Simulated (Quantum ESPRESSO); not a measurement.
**CuF: geometry relaxation (part 1 of 2)**

The run: geometry relaxation of CuF (2 atoms in the cell). Method and program: Kohn-Sham DFT of a periodic cell, PBE, GBRV 1.5 PBE, no spin polarisation (Quantum ESPRESSO 7.5).

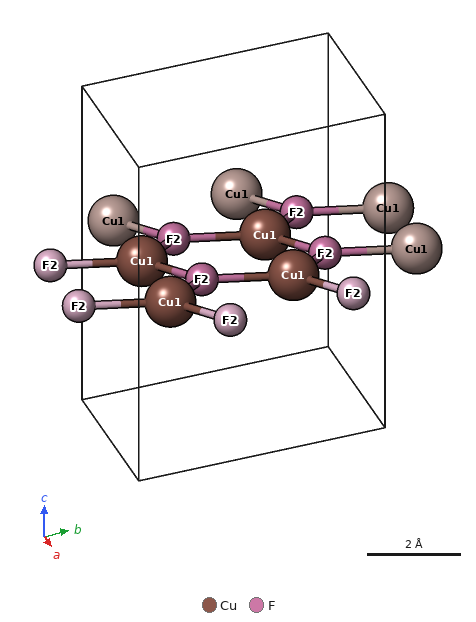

Fig. 1: The starting structure (ball-and-stick view of the 2 × 2 repeat of the cell, with the vacuum cut short, seen slightly off an axis; neighbours outside the cell are drawn fainter; atoms are numbered from 1 in the order of the input). An atom can appear more than once, as a periodic image. Near neighbours in the periodic cell (some may lie outside the picture): Cu has 3 F at 2.01 Å; F has 3 Cu at 2.01 Å.

### Summary

| quantity | value |
| --- | --- |
| outcome | converged |
| electrons treated | 26 |
| free energy | −6154.5152 eV |
| work function, top face | 3.97 eV |
| work function, bottom face | 3.97 eV |
| Fermi energy | −2.657 eV |
| gap on the k-point mesh | none (metallic) |
| final volume | 249.16 Å³ |
| work function (upper face) | 3.97 eV |
| largest force (length of the vector) | 0.016 eV/Å |
| hardware | 2 threads of Arm Neoverse V2, 24 GiB of memory available, shared host |
| wall time | 65 s (CPU time 2.1 min) |
| peak memory | 0.4 GiB |

### Notes

Notes on the run: Not a group! Trying with lower acceptance parameter; Symmetry operations form a group; integrated real space q too different from target q; negative rho. Points of doubt noted for this run: real space augmentation costs some mev and hundredths of ev per a. The run has no spin polarisation, so a magnetic state may lie lower.

### Input file
```
&CONTROL
  calculation = 'relax'
  prefix = 'pwscf'
  outdir = './tmp'
  pseudo_dir = './pseudo'
  tprnfor = .true.
  disk_io = 'low'
  nstep = 40
  forc_conv_thr = 0.001
  etot_conv_thr = 0.0001
  max_seconds = 2191
/
&SYSTEM
  ibrav = 0
  celldm(1) = 8
  nat = 2
  ntyp = 2
  ecutwfc = 50
  ecutrho = 250
  nbnd = 20
  occupations = 'smearing'
  smearing = 'gaussian'
  degauss = 0.00999582
/
&ELECTRONS
  conv_thr = 4d-08
  electron_maxstep = 150
  mixing_beta = 0.3
  mixing_mode = 'local-TF'
  tqr = .true.
/
&IONS
  upscale = 10
  ion_dynamics = 'bfgs'
/
ATOMIC_SPECIES
Cu    63.5460 cu_pbe_v1.2.uspp.F.UPF
F     18.9984 f_pbe_v1.4.uspp.F.UPF
CELL_PARAMETERS alat
  0.8212844223930  -0.0000000000000   0.0000000000000
 -0.4106422111965   0.7112527566290  -0.0000000000000
  0.0000000000000  -0.0000000000000   5.6219352207617
ATOMIC_POSITIONS crystal
Cu     0.6666700000    0.3333300000    0.2941200000
F      0.3333300000    0.6666700000    0.2941200000
K_POINTS automatic
9 9 1 0 0 0
```

### File pp_density.in
```
&INPUTPP
  prefix = 'pwscf'
  outdir = './tmp'
  filplot = 'density.dat'
  plot_num = 0
/
&PLOT
  nfile = 1
  filepp(1) = 'density.dat'
  iflag = 3
  output_format = 6
  fileout = 'density.cube'
/
```

### File pp_potential.in
```
&INPUTPP
  prefix = 'pwscf'
  outdir = './tmp'
  filplot = 'potential.dat'
  plot_num = 11
/
&PLOT
  nfile = 1
  filepp(1) = 'potential.dat'
  iflag = 3
  output_format = 6
  fileout = 'potential.cube'
/
```

Launched with:
```bash
OMP_NUM_THREADS=1 mpirun -n 2 pw.x -nk 2 -in pw.in > pw.out
OMP_NUM_THREADS=1 mpirun -n 1 pp.x -in pp_density.in > pp_density.out
OMP_NUM_THREADS=1 mpirun -n 1 pp.x -in pp_potential.in > pp_potential.out
```

### What the program printed
```
This program is part of the open-source Quantum ESPRESSO suite
     for quantum simulation of materials; please cite
         "P. Giannozzi et al., J. Phys.:Condens. Matter 21 395502 (2009);
         "P. Giannozzi et al., J. Phys.:Condens. Matter 29 465901 (2017);
         "P. Giannozzi et al., J. Chem. Phys. 152 154105 (2020);
          URL
     in publications or presentations arising from this work. More details at

     Message from routine find_sym:
     Not a group! Trying with lower acceptance parameter...
     Message from routine find_sym:
     Symmetry operations form a group
     Message from routine setup:
     using ibrav=0 with symmetry is DISCOURAGED, use correct ibrav instead

     K-points division:     npool     =       2
     Subspace diagonalization in iterative solution of the eigenvalue problem:
     a serial algorithm will be used

     G-vector sticks info
     --------------------
     sticks:   dense  smooth     PW     G-vecs:    dense   smooth      PW
     Sum         745     595    169               112463    80405   12831

     Using Slab Decomposition

     bravais-lattice index     =            0
     lattice parameter (alat)  =       8.0000  a.u.
     unit-cell volume          =    1681.4089 (a.u.)^3
     number of atoms/cell      =            2
     number of atomic types    =            2
     number of electrons       =        26.00
     number of Kohn-Sham states=           20
     kinetic-energy cutoff     =      50.0000  Ry
     charge density cutoff     =     250.0000  Ry
     scf convergence threshold =      4.0E-08
     mixing beta               =       0.3000
     number of iterations used =            8  local-TF  mixing
     energy convergence thresh.=      1.0E-04
     force convergence thresh. =      1.0E-03
     Exchange-correlation=  SLA  PW   PBX  PBC
                           (   1   4   3   4   0   0   0)
     nstep                     =           40

     celldm(1)=   8.000000  celldm(2)=   0.000000  celldm(3)=   0.000000
     celldm(4)=   0.000000  celldm(5)=   0.000000  celldm(6)=   0.000000

     crystal axes: (cart. coord. in units of alat)
               a(1) = (   0.821284  -0.000000   0.000000 )
               a(2) = (  -0.410642   0.711253  -0.000000 )
               a(3) = (   0.000000  -0.000000   5.621935 )

     reciprocal axes: (cart. coord. in units 2 pi/alat)
               b(1) = (  1.217605  0.702985  0.000000 )
               b(2) = (  0.000000  1.405970  0.000000 )
               b(3) = (  0.000000  0.000000  0.177875 )

     PseudoPot. # 1 for Cu read from file:
     cu_pbe_v1.2.uspp.F.UPF
     Pseudo is Ultrasoft + core correction, Zval = 19.0
     Generated by new atomic code, or converted to UPF format
     Using radial grid of  867 points,  6 beta functions with:
                l(1) =   0
                l(2) =   0
                l(3) =   1
                l(4) =   1
                l(5) =   2
                l(6) =   2
     Q(r) pseudized with  8 coefficients,  rinner =    1.150   1.150   1.150
                                                       1.150   1.150

     PseudoPot. # 2 for F  read from file:
     f_pbe_v1.4.uspp.F.UPF
     Pseudo is Ultrasoft, Zval =  7.0
     Generated by new atomic code, or converted to UPF format
     Using radial grid of  799 points,  4 beta functions with:
                l(1) =   0
                l(2) =   0
                l(3) =   1
                l(4) =   1
     Q(r) pseudized with  8 coefficients,  rinner =    0.950   0.950   0.950

     atomic species   valence    mass     pseudopotential
     Cu               19.00    63.54600     Cu( 1.00)
     F                 7.00    18.99840     F ( 1.00)

      2 Sym. Ops. (no inversion) found

   Cartesian axes

     site n.     atom                  positions (alat units)
         1        Cu     tau(   1) = (   0.4106463   0.2370819   1.6535236  )
         2        F      tau(   2) = (  -0.0000041   0.4741709   1.6535236  )

     number of k points=    25  Gaussian smearing, width (Ry)=  0.0100
                       cart. coord. in units 2pi/alat
        k(    1) = (   0.0000000   0.0000000   0.0000000), wk =   0.0246914
        k(    2) = (   0.0000000   0.1562189   0.0000000), wk =   0.0987654
        k(    3) = (   0.0000000   0.3124378   0.0000000), wk =   0.0987654
        k(    4) = (   0.0000000   0.4686566   0.0000000), wk =   0.0987654
        k(    5) = (   0.0000000   0.6248755   0.0000000), wk =   0.0987654
        k(    6) = (   0.1352894   0.2343283   0.0000000), wk =   0.0493827
        k(    7) = (   0.1352894   0.3905472   0.0000000), wk =   0.0987654
        k(    8) = (   0.1352894   0.5467661   0.0000000), wk =   0.0987654
        k(    9) = (   0.1352894   0.7029850   0.0000000), wk =   0.0987654
        k(   10) = (   0.2705789   0.4686566   0.0000000), wk =   0.0493827
        k(   11) = (   0.2705789   0.6248755   0.0000000), wk =   0.0987654
        k(   12) = (   0.4058683   0.7029850   0.0000000), wk =   0.0493827
        k(   13) = (   0.1352894  -0.0781094   0.0000000), wk =   0.0493827
        k(   14) = (   0.2705789  -0.1562189   0.0000000), wk =   0.0493827
        k(   15) = (   0.4058683  -0.2343283   0.0000000), wk =   0.0493827
        k(   16) = (   0.5411578  -0.3124378   0.0000000), wk =   0.0493827
        k(   17) = (  -0.1352894   0.2343283   0.0000000), wk =   0.0987654
        k(   18) = (  -0.1352894   0.3905472   0.0000000), wk =   0.0987654
        k(   19) = (   0.2705789  -0.3124378   0.0000000), wk =   0.0987654
        k(   20) = (  -0.1352894   0.5467661   0.0000000), wk =   0.0987654
        k(   21) = (   0.4058683  -0.3905472   0.0000000), wk =   0.0987654
        k(   22) = (   0.5411578  -0.4686566   0.0000000), wk =   0.0493827
        k(   23) = (  -0.2705789   0.4686566   0.0000000), wk =   0.0987654
        k(   24) = (  -0.2705789   0.6248755   0.0000000), wk =   0.0987654
        k(   25) = (   0.4058683  -0.5467661   0.0000000), wk =   0.0987654

     Dense  grid:   112463 G-vectors     FFT dimensions: (  36,  36, 240)

     Smooth grid:    80405 G-vectors     FFT dimensions: (  30,  30, 216)
     Real space treatment of Q(r)

     Initializing real-space augmentation for DENSE grid
     Message from routine real_space_q:
     integrated real space q too different from target q
     Largest difference:   0.001198 for atom type # 1

     Initial potential from superposition of free atoms

     starting charge      25.0000, renormalised to      26.0000

     negative rho (up, down):  9.812E-04 0.000E+00
     Starting wfcs are   17 randomized atomic wfcs +    3 random wfcs

     Self-consistent Calculation

     iteration #  1     ecut=    50.00 Ry     beta= 0.30
     Davidson diagonalization with overlap
     ethr =  1.00E-02,  avg # of iterations =  9.7

     negative rho (up, down):  1.274E-02 0.000E+00

     total energy              =    -452.26559313 Ry
     estimated scf accuracy    <       1.20678584 Ry

     iteration #  2     ecut=    50.00 Ry     beta= 0.30
     Davidson diagonalization with overlap
     ethr =  4.64E-03,  avg # of iterations =  1.1

     negative rho (up, down):  1.524E-02 0.000E+00

     total energy              =    -452.33326510 Ry
     estimated scf accuracy    <       0.08359706 Ry

     iteration #  3     ecut=    50.00 Ry     beta= 0.30
     Davidson diagonalization with overlap
     ethr =  3.22E-04,  avg # of iterations =  5.0

     negative rho (up, down):  1.189E-02 0.000E+00

     total energy              =    -452.34928858 Ry
     estimated scf accuracy    <       0.01413063 Ry

     iteration #  4     ecut=    50.00 Ry     beta= 0.30
     Davidson diagonalization with overlap
     ethr =  5.43E-05,  avg # of iterations =  3.1

     negative rho (up, down):  8.409E-03 0.000E+00

     total energy              =    -452.34814415 Ry
     estimated scf accuracy    <       0.00457774 Ry

     iteration #  5     ecut=    50.00 Ry     beta= 0.30
     Davidson diagonalization with overlap
     ethr =  1.76E-05,  avg # of iterations =  4.4

     negative rho (up, down):  8.727E-03 0.000E+00

     total energy              =    -452.34819173 Ry
     estimated scf accuracy    <       0.00205593 Ry

     iteration #  6     ecut=    50.00 Ry     beta= 0.30
     Davidson diagonalization with overlap
     ethr =  7.91E-06,  avg # of iterations =  3.0

     negative rho (up, down):  7.021E-03 0.000E+00

     total energy              =    -452.34839154 Ry
     estimated scf accuracy    <       0.00161915 Ry

     iteration #  7     ecut=    50.00 Ry     beta= 0.30
     Davidson diagonalization with overlap
     ethr =  6.23E-06,  avg # of iterations =  3.7

     negative rho (up, down):  5.526E-03 0.000E+00

     total energy              =    -452.34871507 Ry
     estimated scf accuracy    <       0.00032104 Ry

     iteration #  8     ecut=    50.00 Ry     beta= 0.30
     Davidson diagonalization with overlap
     ethr =  1.23E-06,  avg # of iterations =  5.4

     negative rho (up, down):  3.558E-03 0.000E+00

     total energy              =    -452.34863085 Ry
     estimated scf accuracy    <       0.00043792 Ry

     iteration #  9     ecut=    50.00 Ry     beta= 0.30
     Davidson diagonalization with overlap
     ethr =  1.23E-06,  avg # of iterations =  6.7

     negative rho (up, down):  1.760E-03 0.000E+00

     total energy              =    -452.34854618 Ry
     estimated scf accuracy    <       0.00024339 Ry

     iteration # 10     ecut=    50.00 Ry     beta= 0.30
     Davidson diagonalization with overlap
     c_bands:  1 eigenvalues not converged
     ethr =  9.36E-07,  avg # of iterations =  8.4

     negative rho (up, down):  1.343E-03 0.000E+00

     total energy              =    -452.34853407 Ry
     estimated scf accuracy    <       0.00007490 Ry

     iteration # 11     ecut=    50.00 Ry     beta= 0.30
     Davidson diagonalization with overlap
     ethr =  2.88E-07,  avg # of iterations =  4.0

     negative rho (up, down):  1.314E-03 0.000E+00

     total energy              =    -452.34852139 Ry
     estimated scf accuracy    <       0.00003775 Ry

     iteration # 12     ecut=    50.00 Ry     beta= 0.30
     Davidson diagonalization with overlap
     ethr =  1.45E-07,  avg # of iterations =  2.2

     negative rho (up, down):  1.361E-03 0.000E+00

     total energy              =    -452.34852611 Ry
     estimated scf accuracy    <       0.00000069 Ry
```
